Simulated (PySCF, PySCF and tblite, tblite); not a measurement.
# C₅H₉AsO: a scan of pyramidal angle, part 3 of 3

PySCF and tblite. Atoms count from 0.

## Step 15: Couplings, coordinate held at 7.6: B3LYP/pcseg-1+pcJ-1

Job settings and geometry (Å):

```
{"job": {"kind": "j", "xc": "B3LYP", "basis": {"default": "pcseg-1", "H": "pcJ-1"}, "nuclei": ["H"], "every": 2, "pop": false}, "charge": 0, "multiplicity": 1}
C     -0.373564    -0.656446     1.667617
C     -0.004988    -0.427656     0.400570
C      1.288740    -0.886713    -0.164467
As     2.523300     0.600445    -0.643361
C     -0.793487     0.413868    -0.522870
C     -2.289020     0.412348    -0.344479
O     -0.255702     1.067291    -1.396374
H     -1.249332    -0.211018     2.106359
H      0.222617    -1.277623     2.316370
H      1.849193    -1.507476     0.535589
H      1.156102    -1.404976    -1.117055
H      2.572449     1.343605    -1.913004
H      3.315812     1.289435     0.390821
H     -2.656227    -0.590753    -0.145854
H     -2.543139     1.045084     0.504970
H     -2.764500     0.820930    -1.232706
```

Standard output:

```text
coarse grid: 60664 points
cycle   1  E = -2506.5675151417  dE =  1.285e-01  |g| = 7.907e-01  |ddm| = 3.827e+00
cycle   2  E = -2506.0770207108  dE =  4.905e-01  |g| = 1.739e+00  |ddm| = 3.355e+00
cycle   3  E = -2506.6930005476  dE = -6.160e-01  |g| = 2.009e-01  |ddm| = 2.678e+00
cycle   4  E = -2506.7022495487  dE = -9.249e-03  |g| = 7.309e-02  |ddm| = 2.988e-01
cycle   5  E = -2506.7034927743  dE = -1.243e-03  |g| = 2.734e-02  |ddm| = 1.202e-01
cycle   6  E = -2506.7037009241  dE = -2.081e-04  |g| = 7.129e-03  |ddm| = 3.940e-02
cycle   7  E = -2506.7037124996  dE = -1.158e-05  |g| = 2.818e-03  |ddm| = 1.025e-02
cycle   8  E = -2506.7037144072  dE = -1.908e-06  |g| = 7.953e-04  |ddm| = 3.728e-03
final grid: 128672 points
cycle   9  E = -2506.7037268089  dE =  2.900e-07  |g| = 1.459e-03  |ddm| = 3.077e-03
cycle  10  E = -2506.7037252783  dE =  1.531e-06  |g| = 3.053e-03  |ddm| = 4.516e-03
cycle  11  E = -2506.7037272691  dE = -1.991e-06  |g| = 2.868e-04  |ddm| = 3.196e-03
cycle  12  E = -2506.7037272897  dE = -2.061e-08  |g| = 3.591e-05  |ddm| = 3.703e-04
cycle  13  E = -2506.7037272900  dE = -3.292e-10  |g| = 1.059e-05  |ddm| = 4.890e-05
converged SCF energy = -2506.7037272900

Indirect spin-spin couplings (Hz)
  i      j    bonds     total        FC       PSO       DSO        SD
  7 H    8 H    2     -1.097    -0.513     2.620    -3.204         -
  7 H    9 H    4     -0.449    -0.066     0.971    -1.354         -
  7 H   10 H    4     -1.316    -0.866     1.120    -1.570         -
  7 H   11 H    5     -0.783     0.209     0.550    -1.542         -
  7 H   12 H    5     -0.636    -0.312     0.346    -0.670         -
  7 H   13 H    5      0.397    -0.061    -0.703     1.161         -
  7 H   14 H    5      0.761     0.001    -1.477     2.238         -
  8 H    9 H    4      0.434    -0.501    -1.104     2.038         -
  8 H   10 H    4     -1.774    -1.611     0.786    -0.949         -
  8 H   11 H    5     -1.156     0.351     0.535    -2.042         -
  8 H   12 H    5     -0.180    -0.103     0.052    -0.129         -
  8 H   13 H    5     -0.428    -0.211     0.511    -0.728         -
  8 H   14 H    5      0.199     0.488     0.691    -0.980         -
  8 H   15 H    5     -0.259     0.202     1.029    -1.491         -
  9 H   10 H    2    -12.200   -12.794     1.956    -1.362         -
  9 H   11 H    3      7.860    11.571     0.919    -4.629         -
  9 H   12 H    3     -2.768    -1.896     0.198    -1.070         -
  9 H   14 H    5     -0.413    -0.145     0.758    -1.026         -
  9 H   15 H    5      0.276     0.640     0.891    -1.254         -
 10 H   11 H    3     -3.380    -2.285     0.187    -1.282         -
 10 H   12 H    3      5.194     8.882     0.974    -4.662         -
 10 H   13 H    5      0.388     0.217     0.080     0.090         -
 10 H   14 H    5     -0.152     0.091     0.821    -1.064         -
 11 H   12 H    2     43.458    47.935     1.028    -5.506         -
 11 H   13 H    6     -0.438     0.033     0.517    -0.988         -
 11 H   14 H    6     -0.224     0.179     0.426    -0.830         -
 11 H   15 H    6     -0.151    -0.051     0.335    -0.435         -
 12 H   13 H    6     -0.795    -0.057     0.500    -1.239         -
 12 H   14 H    6     -0.282     0.171     0.261    -0.715         -
 12 H   15 H    6     -0.752     0.008     0.484    -1.244         -
 13 H   14 H    2    -18.621   -18.322     2.110    -2.409         -
 13 H   15 H    2    -11.025   -10.552     2.180    -2.654         -
 14 H   15 H    2    -17.099   -16.758     2.125    -2.466         -
```

Run time: 29 s. Hardware: 1 thread of AMD EPYC 7B13, shared host; peak memory 0.92 GiB.

Key values: HOMO -4.48 eV, LUMO -1.93 eV; dipole 3.39 D.

## Step 16: Couplings, coordinate held at 60.4: B3LYP/pcseg-1+pcJ-1

Job settings and geometry (Å):

```
{"job": {"kind": "j", "xc": "B3LYP", "basis": {"default": "pcseg-1", "H": "pcJ-1"}, "nuclei": ["H"], "every": 2, "pop": false}, "charge": 0, "multiplicity": 1}
C     -0.318504    -0.461451     1.577849
C      0.050504    -0.346818     0.301443
C      1.392620    -0.756484    -0.187771
As     2.322034     0.798067    -1.131450
C     -0.823564     0.289185    -0.715220
C     -2.299279     0.375596    -0.426003
O     -0.360651     0.733047    -1.745564
H     -1.269697    -0.119061     1.945811
H      0.344595    -0.892438     2.309992
H      2.009786    -1.111809     0.634981
H      1.278782    -1.566867    -0.916170
H      2.124863     1.503688     0.187098
H      3.539442     0.358018    -0.328908
H     -2.681155    -0.569456    -0.049683
H     -2.470985     1.144234     0.325363
H     -2.826598     0.658034    -1.333738
```

Standard output:

```text
coarse grid: 60664 points
cycle   1  E = -2506.6302053054  dE =  3.448e-02  |g| = 7.866e-01  |ddm| = 3.768e+00
cycle   2  E = -2506.1563292539  dE =  4.739e-01  |g| = 1.708e+00  |ddm| = 3.147e+00
cycle   3  E = -2506.7518421590  dE = -5.955e-01  |g| = 2.130e-01  |ddm| = 2.513e+00
cycle   4  E = -2506.7620742783  dE = -1.023e-02  |g| = 7.388e-02  |ddm| = 2.965e-01
cycle   5  E = -2506.7633567792  dE = -1.283e-03  |g| = 2.623e-02  |ddm| = 1.123e-01
cycle   6  E = -2506.7635431393  dE = -1.864e-04  |g| = 6.801e-03  |ddm| = 3.597e-02
cycle   7  E = -2506.7635537259  dE = -1.059e-05  |g| = 2.808e-03  |ddm| = 9.472e-03
cycle   8  E = -2506.7635556267  dE = -1.901e-06  |g| = 7.073e-04  |ddm| = 3.309e-03
final grid: 128672 points
cycle   9  E = -2506.7635711045  dE =  1.742e-07  |g| = 1.346e-03  |ddm| = 4.090e-03
cycle  10  E = -2506.7635696185  dE =  1.486e-06  |g| = 2.918e-03  |ddm| = 4.418e-03
cycle  11  E = -2506.7635715143  dE = -1.896e-06  |g| = 2.203e-04  |ddm| = 3.141e-03
cycle  12  E = -2506.7635715261  dE = -1.174e-08  |g| = 4.170e-05  |ddm| = 2.557e-04
cycle  13  E = -2506.7635715265  dE = -4.411e-10  |g| = 1.218e-05  |ddm| = 5.483e-05
converged SCF energy = -2506.7635715265

Indirect spin-spin couplings (Hz)
  i      j    bonds     total        FC       PSO       DSO        SD
  7 H    8 H    2     -1.043    -0.456     2.586    -3.173         -
  7 H   10 H    4     -3.048    -2.607     1.052    -1.493         -
  7 H   11 H    5      0.813     0.390     0.265     0.158         -
  7 H   12 H    5     -0.312     0.207     0.559    -1.079         -
  7 H   13 H    5      0.472    -0.152    -1.063     1.686         -
  7 H   14 H    5      0.690    -0.075    -1.443     2.208         -
  8 H    9 H    4      0.470    -0.448    -1.212     2.130         -
  8 H   10 H    4     -3.021    -2.910     0.636    -0.746         -
  8 H   11 H    5      0.908     0.130    -0.108     0.886         -
  8 H   12 H    5      0.278     0.100     0.041     0.137         -
  8 H   13 H    5     -0.366    -0.116     0.572    -0.822         -
  9 H   10 H    2    -11.742   -12.362     1.931    -1.310         -
  9 H   11 H    3      2.569     1.558    -0.169     1.180         -
  9 H   12 H    3      9.495     7.435    -0.741     2.801         -
  9 H   14 H    5     -0.325    -0.060     0.707    -0.972         -
  9 H   15 H    5      0.224     0.622     0.905    -1.303         -
 10 H   11 H    3      9.062    10.681     1.104    -2.723         -
 10 H   12 H    3     -0.539    -0.237     0.493    -0.794         -
 10 H   13 H    5      0.223     0.140     0.153    -0.070         -
 10 H   14 H    5     -0.277     0.001     0.817    -1.095         -
 11 H   12 H    2    -24.312   -26.609    -0.125     2.422         -
 11 H   14 H    6      0.453     0.090     0.005     0.359         -
 11 H   15 H    6     -0.188    -0.019     0.496    -0.665         -
 12 H   13 H    6     -0.776    -0.052     0.514    -1.239         -
 12 H   14 H    6     -0.794     0.009     0.413    -1.216         -
 12 H   15 H    6     -0.980     0.003     0.552    -1.536         -
 13 H   14 H    2    -18.512   -18.215     2.129    -2.427         -
 13 H   15 H    2    -11.670   -11.218     2.169    -2.621         -
 14 H   15 H    2    -16.639   -16.306     2.116    -2.449         -
```

It took 28 s on 1 thread of AMD EPYC 7B13, shared host; peak memory 0.92 GiB.

In short: HOMO -6.91 eV, LUMO -1.92 eV; dipole 3.35 D.

## Step 17: Couplings, coordinate held at -43.4: B3LYP/pcseg-1+pcJ-1

Job settings and geometry (Å):

```
{"job": {"kind": "j", "xc": "B3LYP", "basis": {"default": "pcseg-1", "H": "pcJ-1"}, "nuclei": ["H"], "every": 2, "pop": false}, "charge": 0, "multiplicity": 1}
C     -0.462337    -0.761899     1.620698
C     -0.004313    -0.392890     0.424840
C      1.381540    -0.674119    -0.035319
As     2.314692     1.046142    -0.428348
C     -0.811384     0.416714    -0.521483
C     -2.307481     0.425462    -0.354663
O     -0.265975     1.057161    -1.395598
H     -1.452562    -0.520805     1.965584
H      0.159706    -1.309610     2.310382
H      1.936785    -1.211374     0.736109
H      1.357583    -1.288287    -0.941000
H      2.399148     1.174304    -1.912287
H      3.768085     0.729979    -0.125144
H     -2.688416    -0.576396    -0.176458
H     -2.565142     1.053185     0.496797
H     -2.767690     0.848176    -1.244153
```

Standard output:

```text
coarse grid: 60664 points
cycle   1  E = -2506.6337488275  dE =  5.768e-02  |g| = 7.834e-01  |ddm| = 3.809e+00
cycle   2  E = -2506.1609148348  dE =  4.728e-01  |g| = 1.707e+00  |ddm| = 3.171e+00
cycle   3  E = -2506.7559716577  dE = -5.951e-01  |g| = 2.065e-01  |ddm| = 2.526e+00
cycle   4  E = -2506.7656907109  dE = -9.719e-03  |g| = 7.088e-02  |ddm| = 2.912e-01
cycle   5  E = -2506.7668754301  dE = -1.185e-03  |g| = 2.367e-02  |ddm| = 1.026e-01
cycle   6  E = -2506.7670210713  dE = -1.456e-04  |g| = 7.104e-03  |ddm| = 3.251e-02
cycle   7  E = -2506.7670329314  dE = -1.186e-05  |g| = 2.604e-03  |ddm| = 9.436e-03
cycle   8  E = -2506.7670345608  dE = -1.629e-06  |g| = 6.812e-04  |ddm| = 3.233e-03
final grid: 128672 points
cycle   9  E = -2506.7669904883  dE =  2.390e-07  |g| = 1.340e-03  |ddm| = 3.104e-03
cycle  10  E = -2506.7669889888  dE =  1.500e-06  |g| = 2.961e-03  |ddm| = 4.473e-03
cycle  11  E = -2506.7669908818  dE = -1.893e-06  |g| = 1.950e-04  |ddm| = 3.129e-03
cycle  12  E = -2506.7669908906  dE = -8.809e-09  |g| = 3.529e-05  |ddm| = 2.184e-04
cycle  13  E = -2506.7669908909  dE = -3.006e-10  |g| = 9.583e-06  |ddm| = 4.523e-05
converged SCF energy = -2506.7669908909

Indirect spin-spin couplings (Hz)
  i      j    bonds     total        FC       PSO       DSO        SD
  7 H    8 H    2     -1.168    -0.581     2.589    -3.176         -
  7 H   10 H    4     -2.987    -2.549     1.061    -1.499         -
  7 H   11 H    5     -0.759     0.220     0.625    -1.604         -
  7 H   12 H    5     -0.624     0.313     0.547    -1.484         -
  7 H   13 H    5      0.455    -0.189    -1.105     1.749         -
  7 H   14 H    5      0.767     0.033    -1.362     2.096         -
  8 H    9 H    4      0.503    -0.437    -1.195     2.136         -
  8 H   10 H    4     -3.044    -2.919     0.687    -0.812         -
  8 H   11 H    5     -1.272     0.026     0.567    -1.864         -
  8 H   12 H    5     -0.456    -0.021     0.168    -0.603         -
  8 H   13 H    5     -0.357    -0.110     0.573    -0.820         -
  8 H   14 H    5      0.184     0.469     0.678    -0.963         -
  8 H   15 H    5     -0.167     0.299     1.041    -1.507         -
  9 H   10 H    2    -13.297   -13.958     1.921    -1.261         -
  9 H   11 H    3      4.491     6.888     0.835    -3.232         -
  9 H   12 H    3      6.230     5.626    -0.177     0.780         -
  9 H   14 H    5     -0.305    -0.032     0.721    -0.994         -
  9 H   15 H    5      0.276     0.671     0.904    -1.298         -
 10 H   11 H    3     11.299    10.811    -0.240     0.728         -
 10 H   12 H    3     -0.736     0.230     0.417    -1.383         -
 10 H   13 H    5      0.185     0.106     0.172    -0.093         -
 10 H   14 H    5     -0.198     0.085     0.824    -1.107         -
 11 H   12 H    2     -1.874     0.239     0.654    -2.767         -
 11 H   13 H    6     -0.354     0.040     0.521    -0.914         -
 11 H   14 H    6     -0.609    -0.099     0.486    -0.996         -
 12 H   13 H    6     -1.013    -0.055     0.501    -1.459         -
 12 H   14 H    6     -1.037     0.045     0.414    -1.496         -
 12 H   15 H    6     -1.107     0.003     0.510    -1.619         -
 13 H   14 H    2    -18.395   -18.095     2.133    -2.433         -
 13 H   15 H    2    -11.631   -11.180     2.171    -2.622         -
 14 H   15 H    2    -16.934   -16.603     2.119    -2.450         -
```

Run time: 29 s. Hardware: 1 thread of AMD EPYC 7B13, shared host; peak memory 0.92 GiB.

In short: HOMO -6.04 eV, LUMO -1.95 eV; dipole 3.46 D.

## Step 18: Couplings, coordinate held at 43.4: B3LYP/pcseg-1+pcJ-1

Job settings and geometry (Å):

```
{"job": {"kind": "j", "xc": "B3LYP", "basis": {"default": "pcseg-1", "H": "pcJ-1"}, "nuclei": ["H"], "every": 2, "pop": false}, "charge": 0, "multiplicity": 1}
C     -0.319804    -0.520676     1.617985
C      0.045385    -0.428289     0.338806
C      1.361865    -0.887593    -0.171745
As     2.379124     0.657724    -0.923533
C     -0.786119     0.249497    -0.687694
C     -2.255447     0.424074    -0.409553
O     -0.281845     0.643500    -1.718207
H     -1.250482    -0.129419     1.990161
H      0.325243    -0.983417     2.347441
H      1.926574    -1.407573     0.604361
H      1.222802    -1.557084    -1.024602
H      1.789025     1.889339    -0.309469
H      3.703444     0.649873    -0.182645
H     -2.693367    -0.507934    -0.061098
H     -2.391572     1.179551     0.362130
H     -2.756557     0.756757    -1.315182
```

Standard output:

```text
coarse grid: 60664 points
cycle   1  E = -2506.6290899730  dE =  6.067e-02  |g| = 7.892e-01  |ddm| = 3.794e+00
cycle   2  E = -2506.1411637330  dE =  4.879e-01  |g| = 1.729e+00  |ddm| = 3.337e+00
cycle   3  E = -2506.7536870119  dE = -6.125e-01  |g| = 2.067e-01  |ddm| = 2.668e+00
cycle   4  E = -2506.7632860160  dE = -9.599e-03  |g| = 7.317e-02  |ddm| = 2.824e-01
cycle   5  E = -2506.7645094828  dE = -1.223e-03  |g| = 2.695e-02  |ddm| = 1.061e-01
cycle   6  E = -2506.7647017858  dE = -1.923e-04  |g| = 7.535e-03  |ddm| = 3.615e-02
cycle   7  E = -2506.7647155695  dE = -1.378e-05  |g| = 2.583e-03  |ddm| = 9.700e-03
cycle   8  E = -2506.7647171496  dE = -1.580e-06  |g| = 6.942e-04  |ddm| = 3.255e-03
final grid: 128672 points
cycle   9  E = -2506.7647167629  dE =  2.195e-07  |g| = 1.332e-03  |ddm| = 3.440e-03
cycle  10  E = -2506.7647153011  dE =  1.462e-06  |g| = 2.937e-03  |ddm| = 4.459e-03
cycle  11  E = -2506.7647171489  dE = -1.848e-06  |g| = 2.086e-04  |ddm| = 3.157e-03
cycle  12  E = -2506.7647171594  dE = -1.045e-08  |g| = 3.002e-05  |ddm| = 2.364e-04
cycle  13  E = -2506.7647171596  dE = -2.146e-10  |g| = 9.985e-06  |ddm| = 4.038e-05
converged SCF energy = -2506.7647171596

Indirect spin-spin couplings (Hz)
  i      j    bonds     total        FC       PSO       DSO        SD
  7 H    8 H    2     -1.305    -0.730     2.598    -3.173         -
  7 H   10 H    4     -1.639    -1.197     1.084    -1.527         -
  7 H   11 H    5      0.643     0.325     0.206     0.112         -
  7 H   12 H    5     -0.501     0.176     0.494    -1.171         -
  7 H   13 H    5      0.410    -0.177    -0.991     1.578         -
  7 H   14 H    5      0.744    -0.036    -1.462     2.243         -
  8 H    9 H    4      0.434    -0.465    -1.144     2.043         -
  8 H   10 H    4     -2.114    -1.947     0.772    -0.939         -
  8 H   11 H    5      0.297     0.170     0.202    -0.075         -
  8 H   13 H    5     -0.431    -0.181     0.578    -0.828         -
  8 H   14 H    5      0.180     0.460     0.668    -0.948         -
  8 H   15 H    5     -0.224     0.242     1.040    -1.506         -
  9 H   10 H    2    -10.491   -11.141     1.940    -1.290         -
  9 H   11 H    3     -1.266     0.273     0.614    -2.153         -
  9 H   12 H    3     10.280     9.682    -0.200     0.798         -
  9 H   14 H    5     -0.265     0.014     0.730    -1.009         -
  9 H   15 H    5      0.251     0.646     0.903    -1.298         -
 10 H   11 H    3      7.430    10.071     0.892    -3.533         -
 10 H   12 H    3      1.553     3.484     0.647    -2.578         -
 10 H   13 H    5      0.279     0.195     0.190    -0.106         -
 10 H   14 H    5     -0.250     0.027     0.828    -1.105         -
 11 H   12 H    2     -4.172    -2.260     0.582    -2.495         -
 11 H   14 H    6      0.655     0.060    -0.118     0.713         -
 11 H   15 H    6      0.156    -0.014     0.368    -0.197         -
 12 H   13 H    6     -0.913    -0.023     0.511    -1.401         -
 12 H   14 H    6     -0.799     0.075     0.353    -1.227         -
 12 H   15 H    6     -1.039     0.020     0.516    -1.576         -
 13 H   14 H    2    -18.792   -18.502     2.124    -2.414         -
 13 H   15 H    2    -11.947   -11.497     2.167    -2.617         -
 14 H   15 H    2    -16.134   -15.788     2.126    -2.473         -
```

It took 29 s on 1 thread of AMD EPYC 7B13, shared host; peak memory 0.93 GiB.

This run: HOMO -5.93 eV, LUMO -1.98 eV; dipole 3.91 D.

## Step 19: The scan in numbers

Job settings and geometry (Å):

```
{"job": {"smiles": "C=C(C[AsH2])C(C)=O", "charge": 0, "mult": 1, "motion": "pyramidal angle", "what": "arsenic", "atoms": [3], "drives": [{"terms": [["t", [12, 2, 11, 3], 0.3333333333333333], ["t", [2, 11, 12, 3], 0.3333333333333333], ["t", [11, 12, 2, 3], 0.3333333333333333]], "values": [-1.3, -1, -0.7, -0.35, 0, 0.35, 0.7, 1, 1.3], "scaled": true}], "study": "scan", "seed": 926, "jobs": [{"kind": "nmr", "xc": "PBE0", "basis": "pcSseg-1", "solvent": "chloroform", "every": 1}, {"kind": "j", "xc": "B3LYP", "basis": {"default": "pcseg-1", "H": "pcJ-1"}, "nuclei": ["H"], "every": 2}], "xc": "PBE0", "basis": "pcSseg-1", "kind": "scan"}, "charge": 0, "multiplicity": 1}
C     -0.305594    -0.496410     1.594291
C      0.057380    -0.400949     0.314836
C      1.384080    -0.843823    -0.188137
As     2.340508     0.697586    -1.049606
C     -0.795845     0.250401    -0.710303
C     -2.261746     0.420855    -0.412069
O     -0.315741     0.633736    -1.756770
H     -1.244237    -0.123927     1.965585
H      0.349357    -0.941337     2.325750
H      1.979422    -1.280500     0.613986
H      1.247906    -1.595216    -0.972441
H      1.834942     1.713110    -0.066141
H      3.580208     0.558686    -0.183446
H     -2.695390    -0.513304    -0.064575
H     -2.388527     1.171744     0.365376
H     -2.774320     0.758292    -1.309340
```

Standard output:

```text
coordinate    xTB      DFT (kcal/mol)
   -60.30    5.549    7.935
   -53.40    0.632    0.135
   -43.40    6.709    3.051
   -27.70   28.329   19.390
     7.60   55.641   40.533
    26.80   27.368   22.217
    43.40    6.092    4.049
    53.40    0.000    0.000
    60.40    4.974    6.538
```

Shieldings (ppm) of atoms that vary much, hydrogens weighed ten times:

| coordinate (°) | DFT energy (kcal/mol) | As3 | H11 | H12 | O6 | H10 |
| --- | --- | --- | --- | --- | --- | --- |
| -60.3 | 7.93 | 1841 | 28.27 | 28.64 | -292.4 | 28.40 |
| -53.4 | 0.14 | 1695 | 27.97 | 28.34 | -291.8 | 28.47 |
| -43.4 | 3.05 | 1600 | 27.32 | 27.59 | -294.4 | 28.45 |
| -27.7 | 19.39 | 1609 | 26.15 | 26.70 | -296.2 | 27.91 |
| 7.6 | 40.53 | 1698 | 26.14 | 26.35 | -309.9 | 28.12 |
| 26.8 | 22.22 | 1527 | 25.98 | 26.70 | -307.4 | 28.69 |
| 43.4 | 4.05 | 1557 | 28.44 | 27.49 | -300.0 | 29.13 |
| 53.4 | 0.00 | 1640 | 29.08 | 28.13 | -297.2 | 29.42 |
| 60.4 | 6.54 | 1800 | 29.00 | 28.38 | -295.8 | 29.32 |

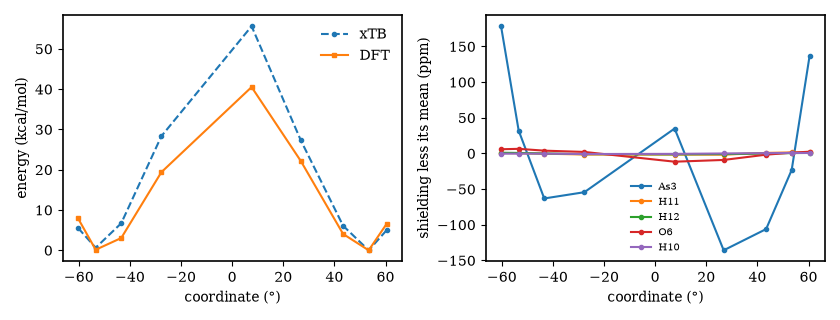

Energy and shieldings along the coordinate.

Couplings (Hz) that vary most:

| coordinate (°) | H11–H12 | H10–H11 | H9–H12 | H9–H11 | H10–H12 | H9–H10 |
| --- | --- | --- | --- | --- | --- | --- |
| -60.3 | -25.4 | 11.7 | 8.0 | 5.7 | 2.7 | -12.8 |
| -43.4 | -1.9 | 11.3 | 6.2 | 4.5 | -0.7 | -13.3 |
| 7.6 | 43.5 | -3.4 | -2.8 | 7.9 | 5.2 | -12.2 |
| 43.4 | -4.2 | 7.4 | 10.3 | -1.3 | 1.6 | -10.5 |
| 60.4 | -24.3 | 9.1 | 9.5 | 2.6 | -0.5 | -11.7 |

## Step 20: Summary of results

This closing draws on all 3 parts.

```
                   quantity                          value
energy range along the scan  DFT 40.53, xTB 55.64 kcal/mol
            range of σ(As3)               1527 to 1841 ppm
```

The coupling H11–H12 swings from -25.4 to 43.5 Hz along the coordinate. Some points lie very high in energy and are hardly visited; their couplings need not be those of the molecule. The DFT energy changes by 40.53 kcal/mol over the points computed, against kT of 0.59 kcal/mol at 298 K.
